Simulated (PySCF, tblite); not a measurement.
# C₅H₇BCl₂O₂: geometry, infrared bands and NMR shifts

What infrared bands and NMR shifts should C₅H₇BCl₂O₂ (`C=C(OCB(Cl)Cl)C(C)=O`) show?

The runs use tblite 0.8.0 and PySCF 2.14.0, with density-fitted response routines of our own; the level of theory stands in each step. All values are computed, except where a source is named. Atoms count from 0, in the outputs and in this text.

## (1) The molecule as given

17 atoms, charge 0, multiplicity 1; geometry from: force field or distance geometry start.

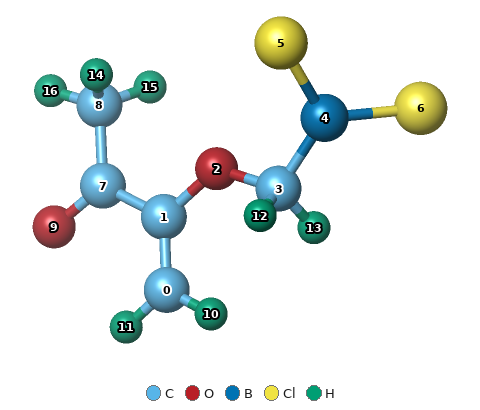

The starting geometry (carbon blue, oxygen red, boron blue, chlorine yellow, hydrogen teal), atoms numbered; sticks join atoms by distance.

## (2) Optimising the geometry with GFN2-xTB

The job: settings as JSON, then the geometry in Å.

```
{"job": {"kind": "relax", "xc": "GFN2-xTB", "basis": "xTB"}, "charge": 0, "multiplicity": 1}
C      0.463100    -2.079300     0.272700
C      0.619600    -0.743500     0.177100
O     -0.451800     0.124800     0.016000
C     -1.826000    -0.260400    -0.106900
B     -2.727200     1.021900    -0.290900
Cl    -2.467400     2.112600    -1.765000
Cl    -4.029200     1.452100     0.930800
C      1.985100    -0.152900     0.277200
C      2.165200     1.321100     0.171800
O      2.988800    -0.891900     0.437900
H     -0.527600    -2.532000     0.212000
H      1.292300    -2.747300     0.409200
H     -1.963200    -0.932100    -0.967300
H     -2.138200    -0.796600     0.823200
H      1.768300     1.691400    -0.803600
H      1.604800     1.827700     1.004500
H      3.236400     1.596500     0.250400
```

On the command line:

```bash
$ OMP_NUM_THREADS=1 python probes_run.py task.json out
```

This one command runs all jobs of the session in turn.

Log:

```text
step      E/eV     max force
  0    -890.71808    3.048
  1    -890.97876    3.408
  2    -891.15281    1.034
  3    -891.21597    0.761
  4    -891.24433    0.807
  5    -891.26836    0.398
  6    -891.28611    0.439
  7    -891.29961    0.338
  8    -891.31179    0.395
  9    -891.32313    0.306
 10    -891.33203    0.329
 11    -891.33758    0.195
 12    -891.34107    0.161
 13    -891.34355    0.117
 14    -891.34524    0.129
 15    -891.34661    0.105
 16    -891.34810    0.131
 17    -891.34968    0.130
 18    -891.35111    0.112
 19    -891.35239    0.114
 20    -891.35370    0.097
 21    -891.35506    0.111
 22    -891.35625    0.082
 23    -891.35712    0.066
 24    -891.35774    0.055
 25    -891.35828    0.061
 26    -891.35878    0.051
 27    -891.35927    0.049
 28    -891.35976    0.052
 29    -891.36025    0.057
 30    -891.36074    0.056
 31    -891.36122    0.054
 32    -891.36171    0.049
 33    -891.36220    0.061
 34    -891.36268    0.069
 35    -891.36321    0.069
 36    -891.36396    0.083
 37    -891.36512    0.118
 38    -891.36683    0.141
 39    -891.36902    0.136
 40    -891.37151    0.130
 41    -891.37415    0.132
 42    -891.37698    0.131
 43    -891.37950    0.137
 44    -891.38102    0.139
 45    -891.37941    0.247
 46    -891.38259    0.077
 47    -891.38313    0.073
 48    -891.38511    0.063
 49    -891.38567    0.061
 50    -891.38680    0.060
 51    -891.38749    0.052
 52    -891.38829    0.058
 53    -891.38895    0.076
 54    -891.38942    0.074
 55    -891.39006    0.085
 56    -891.39081    0.083
 57    -891.39383    0.119
 58    -891.39537    0.120
 59    -891.39790    0.156
 60    -891.39967    0.151
 61    -891.40199    0.150
 62    -891.40561    0.151
 63    -891.40808    0.137
 64    -891.41134    0.115
 65    -891.41306    0.064
 66    -891.41352    0.057
 67    -891.41383    0.041
 68    -891.41421    0.049
 69    -891.41485    0.064
 70    -891.41557    0.067
 71    -891.41623    0.057
 72    -891.41671    0.045
 73    -891.41710    0.057
 74    -891.41743    0.058
 75    -891.41775    0.038
 76    -891.41795    0.038
 77    -891.41811    0.036
 78    -891.41822    0.025
 79    -891.41831    0.023
 80    -891.41842    0.024
 81    -891.41857    0.030
 82    -891.41874    0.031
 83    -891.41891    0.035
 84    -891.41908    0.037
 85    -891.41924    0.032
 86    -891.41935    0.025
 87    -891.41943    0.020
 88    -891.41949    0.021
 89    -891.41958    0.023
 90    -891.41971    0.028
 91    -891.41997    0.039
 92    -891.42028    0.038
 93    -891.42059    0.032
 94    -891.42078    0.028
 95    -891.42087    0.034
 96    -891.42090    0.021
 97    -891.42101    0.028
 98    -891.42109    0.033
 99    -891.42118    0.029
100    -891.42124    0.022
101    -891.42131    0.023
102    -891.42141    0.023
103    -891.42158    0.021
104    -891.42174    0.029
105    -891.42185    0.025
106    -891.42193    0.021
107    -891.42201    0.026
108    -891.42213    0.032
109    -891.42227    0.030
110    -891.42237    0.022
111    -891.42241    0.018
112    -891.42244    0.018
113    -891.42248    0.022
114    -891.42256    0.025
115    -891.42264    0.021
116    -891.42269    0.011
117    -891.42271    0.009
```

Step by step: (not every step is listed)

| step | energy from step 0 (eV) | largest force (eV/Å) |
| --- | --- | --- |
| 0 | 0.0000 | 3.0478 |
| 1 | -0.2607 | 3.4080 |
| 2 | -0.4347 | 1.0343 |
| 3 | -0.4979 | 0.7609 |
| 4 | -0.5263 | 0.8074 |
| 5 | -0.5503 | 0.3983 |
| 6 | -0.5680 | 0.4394 |
| 7 | -0.5815 | 0.3383 |
| 8 | -0.5937 | 0.3947 |
| 18 | -0.6330 | 0.1122 |
| 28 | -0.6417 | 0.0523 |
| 38 | -0.6488 | 0.1407 |
| 48 | -0.6670 | 0.0632 |
| 58 | -0.6773 | 0.1202 |
| 68 | -0.6961 | 0.0494 |
| 78 | -0.7001 | 0.0245 |
| 88 | -0.7014 | 0.0208 |
| 98 | -0.7030 | 0.0330 |
| 108 | -0.7041 | 0.0323 |
| 112 | -0.7044 | 0.0181 |
| 113 | -0.7044 | 0.0225 |
| 114 | -0.7045 | 0.0245 |
| 115 | -0.7046 | 0.0206 |
| 116 | -0.7046 | 0.0112 |
| 117 | -0.7046 | 0.0086 |

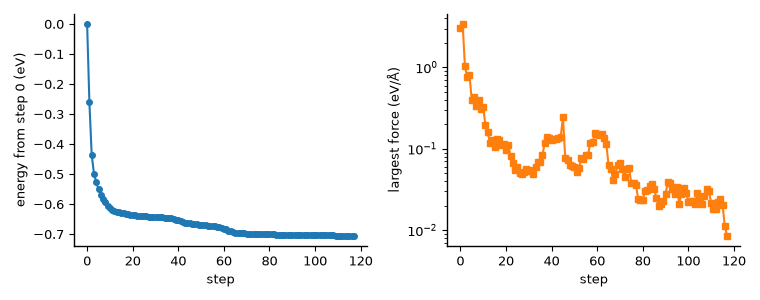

Energy and force, step by step.

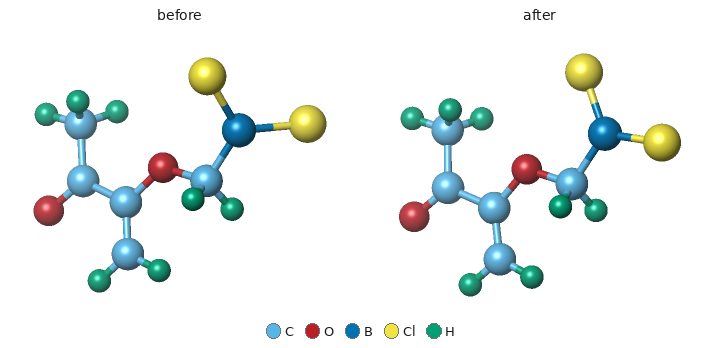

The geometry before (left) and after (right).

Distances of close pairs at the start and the end, largest changes first:

| bond | before (Å) | after (Å) | change (Å) |
| --- | --- | --- | --- |
| B4–Cl5 | 1.852 | 1.701 | -0.151 |
| B4–Cl6 | 1.837 | 1.715 | -0.122 |
| C7–O9 | 1.257 | 1.208 | -0.049 |
| C8–H15 | 1.124 | 1.088 | -0.036 |
| C8–H14 | 1.116 | 1.087 | -0.029 |
| C1–O2 | 1.388 | 1.363 | -0.026 |
| C3–B4 | 1.578 | 1.603 | +0.025 |
| C8–H16 | 1.109 | 1.086 | -0.022 |

The final coordinates are the input of the step that follows.

## (3) Vibrational analysis with GFN2-xTB

The job: settings as JSON, then the geometry in Å.

```
{"job": {"kind": "ir", "xc": "GFN2-xTB", "basis": "xTB"}, "charge": 0, "multiplicity": 1}
C      0.380802    -2.053905     0.373229
C      0.589313    -0.750361     0.184351
O     -0.350431     0.218455    -0.003474
C     -1.711279    -0.176490    -0.005430
B     -2.671947     1.080281    -0.262791
Cl    -2.031596     2.633511    -0.526924
Cl    -4.368672     0.831531    -0.273629
C      1.988195    -0.213140     0.170452
C      2.093198     1.277129     0.033303
O      2.943498    -0.945351     0.269437
H     -0.586505    -2.519794     0.405529
H      1.238184    -2.688895     0.502218
H     -1.872566    -0.944947    -0.778238
H     -1.957989    -0.660273     0.952754
H      1.575579     1.596713    -0.867984
H      1.598085     1.751889     0.877723
H      3.137133     1.575677    -0.001577
```

Log:

```text
mode    cm-1     km/mol
  1      20.8      0.06
  2      38.8      8.25
  3      60.3      2.41
  4      71.7      2.96
  5     130.8      0.04
  6     137.1      5.92
  7     164.1      0.49
  8     189.1      1.76
  9     302.5      4.74
 10     320.0      6.70
 11     346.7      4.36
 12     374.9      4.05
 13     382.4      3.13
 14     478.2      1.11
 15     545.0      5.38
 16     598.7     17.58
 17     621.9      1.46
 18     686.8      5.42
 19     774.6     44.15
 20     808.1     83.82
 21     812.0     23.31
 22     861.3     26.41
 23     964.4    118.87
 24     972.3      3.41
 25     991.4     26.52
 26     993.8     33.50
 27    1070.5      7.69
 28    1136.5    135.50
 29    1173.5      4.79
 30    1255.4    165.40
 31    1293.0     34.01
 32    1364.2     34.55
 33    1380.9     13.52
 34    1439.5     25.51
 35    1441.6     23.49
 36    1452.4     18.64
 37    1653.9    273.78
 38    1753.3    201.33
 39    2839.7     10.88
 40    2875.9     36.51
 41    3028.7      5.68
 42    3040.5      2.63
 43    3061.3     17.27
 44    3131.1      8.58
 45    3163.0     11.84
```

The strongest bands and the atoms that carry them (share of the mass-weighted mode):

| cm⁻¹ | km/mol | atoms |
| --- | --- | --- |
| 775 | 44.1 | B4 48 % |
| 808 | 83.8 | B4 33 %, H10 11 % |
| 964 | 118.9 | B4 30 %, O2 20 %, H11 17 %, C0 14 % |
| 1136 | 135.5 | C7 36 %, H16 16 %, O2 12 %, C8 11 % |
| 1255 | 165.4 | C1 40 %, C7 19 % |
| 1654 | 273.8 | C1 52 %, C0 37 % |
| 1753 | 201.3 | C7 59 %, O9 35 % |
| 2876 | 36.5 | H13 53 %, H12 43 % |

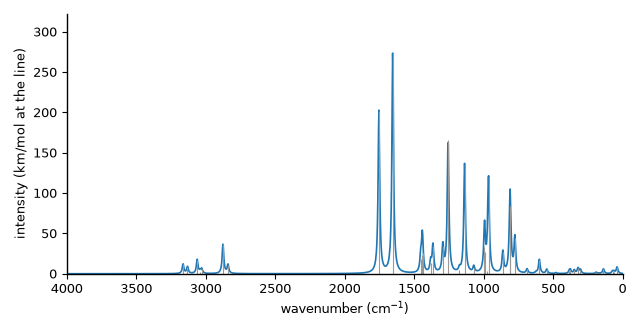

The infrared spectrum from these modes, unscaled. Lines are broadened to a width of 14 cm⁻¹ (Lorentzian).

## (4) Shielding tensors: PBE0/pcSseg-1

Settings changed since step 3:

```diff
@@ -1,2 +1,2 @@
-{"job": {"kind": "ir", "xc": "GFN2-xTB", "basis": "xTB"}, "charge": 0, "multiplicity": 1}
+{"job": {"kind": "nmr", "xc": "PBE0", "basis": "pcSseg-1"}, "charge": 0, "multiplicity": 1}
 C      0.380802    -2.053905     0.373229
```

Method: GIAO PBE0/pcSseg-1 NMR shielding, non-relativistic, gas phase.

Log:

```text
coarse grid: 16280 points
cycle   1  E = -1289.4459924456  dE =  1.585e+00  |g| = 9.103e-01  |ddm| = 3.787e+00
cycle   2  E = -1289.0222313841  dE =  4.238e-01  |g| = 1.743e+00  |ddm| = 2.919e+00
cycle   3  E = -1289.6013077555  dE = -5.791e-01  |g| = 2.310e-01  |ddm| = 2.296e+00
cycle   4  E = -1289.6116644494  dE = -1.036e-02  |g| = 8.714e-02  |ddm| = 2.642e-01
cycle   5  E = -1289.6128938756  dE = -1.229e-03  |g| = 3.009e-02  |ddm| = 8.270e-02
cycle   6  E = -1289.6130581166  dE = -1.642e-04  |g| = 8.569e-03  |ddm| = 2.463e-02
cycle   7  E = -1289.6130725879  dE = -1.447e-05  |g| = 3.351e-03  |ddm| = 9.568e-03
cycle   8  E = -1289.6130752616  dE = -2.674e-06  |g| = 7.137e-04  |ddm| = 3.694e-03
final grid: 150760 points
cycle   9  E = -1289.6895399489  dE = -4.410e-05  |g| = 1.481e-02  |ddm| = 3.693e-02
cycle  10  E = -1289.6894523437  dE =  8.761e-05  |g| = 2.622e-02  |ddm| = 3.053e-02
cycle  11  E = -1289.6895796589  dE = -1.273e-04  |g| = 3.162e-03  |ddm| = 2.250e-02
cycle  12  E = -1289.6895814704  dE = -1.812e-06  |g| = 6.746e-04  |ddm| = 3.076e-03
cycle  13  E = -1289.6895815342  dE = -6.385e-08  |g| = 2.548e-04  |ddm| = 6.997e-04
cycle  14  E = -1289.6895815469  dE = -1.263e-08  |g| = 7.662e-05  |ddm| = 2.805e-04
cycle  15  E = -1289.6895815482  dE = -1.365e-09  |g| = 2.339e-05  |ddm| = 8.189e-05
cycle  16  E = -1289.6895815484  dE = -1.319e-10  |g| = 4.990e-06  |ddm| = 1.917e-05
converged SCF energy = -1289.6895815484

GIAO shielding tensors (ppm)
atom      isotropic    diamagn.    paramagn.     s11        s22        s33       span
  0 C       90.969     257.508    -166.540      6.101     81.819    184.985    178.884
  1 C       20.938     256.218    -235.279    -80.785     51.283     92.318    173.103
  2 O      214.130     404.954    -190.824    104.469    261.455    276.467    171.998
  3 C      118.392     250.675    -132.283     96.231    103.439    155.506     59.275
  4 B       38.995     190.315    -151.320      2.931     26.935     87.119     84.189
  5 Cl     664.521    1148.018    -483.497    354.954    678.561    960.047    605.093
  6 Cl     698.101    1145.143    -447.042    405.752    747.423    941.129    535.377
  7 C      -12.164     248.539    -260.703   -106.396    -23.878     93.782    200.179
  8 C      157.515     251.687     -94.172    138.640    148.072    185.832     47.192
  9 O     -302.953     396.797    -699.751   -859.797   -394.337    345.274   1205.070
 10 H       27.399      32.782      -5.383     24.832     25.544     31.820      6.988
 11 H       25.943      31.554      -5.611     22.839     26.031     28.960      6.121
 12 H       27.849      31.414      -3.566     23.748     27.954     31.844      8.096
 13 H       27.847      31.317      -3.470     23.745     27.846     31.949      8.204
 14 H       28.904      31.341      -2.436     24.463     30.593     31.657      7.194
 15 H       29.208      30.913      -1.704     25.364     30.381     31.879      6.515
 16 H       29.694      28.137       1.557     25.795     28.065     35.221      9.427
```

Wall time 69 s (1 thread of Arm Neoverse V1, shared host); peak memory 0.97 GiB.

The references, computed at this level on geometries of the same kind, shield at (ppm): 1H TMS 31.72, 13C TMS 186.9, 17O H2O 336.1, 11B BF3·OEt2 100.1, 35Cl HCl 950. Their shielding less the atom's gives the shift. The references are single molecules in the gas phase, so shifts against H2O, NH3, PH3, H3PO4 or CFCl3 are not on the usual liquid scales and can be off by tens of ppm. Atoms listed in one row are averaged.

| atoms | environment | σ (ppm) | δ (ppm) | δ scaled to CDCl3 |
| --- | --- | --- | --- | --- |
| C7 | ketone carbonyl carbon | -12.2 | 199.1 | 192.4 |
| C1 | alkene carbon bearing oxygen | 20.9 | 166.0 | 160.1 |
| C0 | β carbon of a C=C–C=O unit | 91.0 | 96.0 | 91.7 |
| C3 | sp3 CH2 bonded to B and O | 118.4 | 68.5 | 65.0 |
| C8 | methyl carbon α to a carbonyl | 157.5 | 29.4 | 26.8 |
| H11 | hydrogen on a β carbon of a C=C–C=O unit | 25.94 | 5.77 | 5.55 |
| H10 | hydrogen on a β carbon of a C=C–C=O unit | 27.40 | 4.32 | 4.18 |
| H12, H13 | hydrogen on an sp3 CH2 bonded to B and O | 27.85 | 3.87 | 3.75 |
| H14, H15, H16 | hydrogen on a methyl carbon α to a carbonyl | 29.27 | 2.45 | 2.41 |
| O9 | ketone oxygen | -303.0 | 639.0 | – |
| O2 | ether oxygen | 214.1 | 121.9 | – |
| B4 | boron bonded to C, 2 Cl | 39.0 | 61.1 | – |
| Cl5, Cl6 | chlorine bonded to B | 681 | 268 | – |

The scaled column applies a straight-line fit of computed shieldings to shifts measured in CDCl3, with any fitted terms for Cl, Br or S neighbours (root-mean-square error 0.16 ppm for H, 1.9 ppm for C).

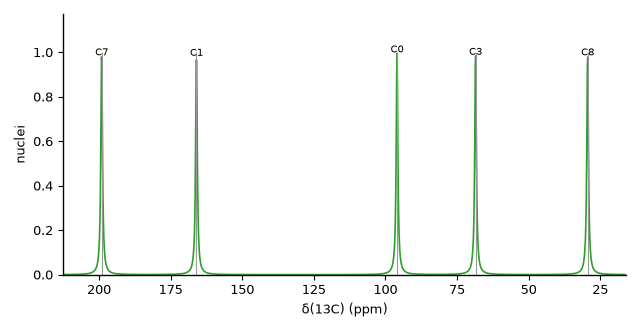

13C lines at the computed shifts, without couplings. Lines are broadened to a width of 0.68 ppm (Lorentzian).

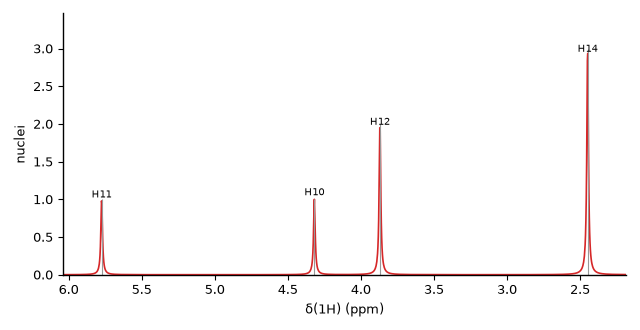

1H lines at the computed shifts, without couplings. Lines are broadened to a width of 0.01 ppm (Lorentzian).

Charges from the same density, by scheme (e):

| atoms | Mulliken | IAO | Hirshfeld | ESP fit |
| --- | --- | --- | --- | --- |
| C0 | -0.12 | -0.37 | -0.12 | -0.48 |
| C1 | 0.02 | 0.14 | 0.06 | 0.07 |
| O2 | -0.51 | -0.33 | -0.10 | -0.23 |
| C3 | -0.14 | -0.21 | -0.07 | 0.09 |
| B4 | 0.44 | 0.15 | 0.17 | 0.18 |
| Cl5, Cl6 | -0.15 | -0.01 | -0.04 | -0.09 |
| C7 | 0.19 | 0.38 | 0.16 | 0.59 |
| C8 | -0.22 | -0.48 | -0.13 | -0.41 |
| O9 | -0.36 | -0.41 | -0.23 | -0.49 |

Hirshfeld charges:

C0 -0.12; C1 0.06; O2 -0.10; C3 -0.07; B4 0.17; Cl5 -0.03; Cl6 -0.04; C7 0.16; C8 -0.13; O9 -0.23; H10 0.05; H11 0.05; H12 0.05; H13 0.05; H14 0.05; H15 0.05; H16 0.05

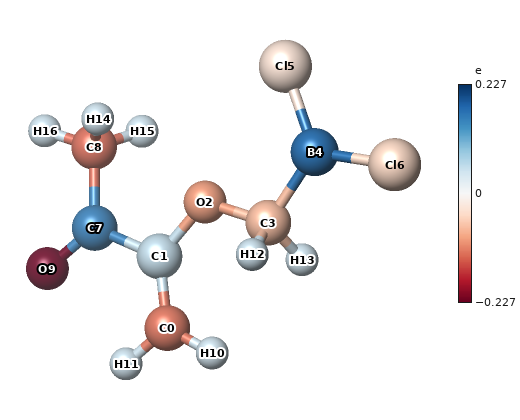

Hirshfeld charges, as colours on the atoms.

Mayer bond orders: C0–C1 1.82, C1–O2 1.02, O2–C3 0.87, C3–B4 1.00, B4–Cl5 1.24, B4–Cl6 1.18, C1–C7 0.91, C7–C8 1.03, C7–O9 2.01.

## (5) Results

```
                                                                quantity                               value
                               strongest single infrared mode (GFN2-xTB)               1654 cm⁻¹, 274 km/mol
                                            zero-point energy (GFN2-xTB)                       71.8 kcal/mol
                                  13C shifts against TMS (PBE0/pcSseg-1)  199.1, 166.0, 96.0, 68.5, 29.4 ppm
  1H shifts against TMS (PBE0/pcSseg-1, means over atoms taken as alike)          5.77, 4.32, 3.87, 2.45 ppm
                                  17O shifts against H2O (PBE0/pcSseg-1)                    639.0, 121.9 ppm
                             11B shifts against BF3·OEt2 (PBE0/pcSseg-1)                            61.1 ppm
35Cl shifts against HCl (PBE0/pcSseg-1, means over atoms taken as alike)                             268 ppm
```

The optimisation took 117 steps and gained 0.705 eV; among the close pairs (by a distance rule), B4–Cl5 changed most, from 1.852 to 1.701 Å. No mode is imaginary among the 45: a minimum at this level. The strongest single mode, at 1654 cm⁻¹, moves mainly C1 and C0. GFN2-xTB is a fitted tight-binding method: band positions and strengths are rough. Its intensities can rank the bands wrongly. C7 (ketone carbonyl carbon) lies farthest downfield among carbon, at 199.1 ppm; low-lying n→π* states of the double bond to the heteroatom give a large paramagnetic term (-261 ppm). At PBE0/pcSseg-1: The widest tensor belongs to O9: span 1205 ppm, with a paramagnetic part of -700 ppm.
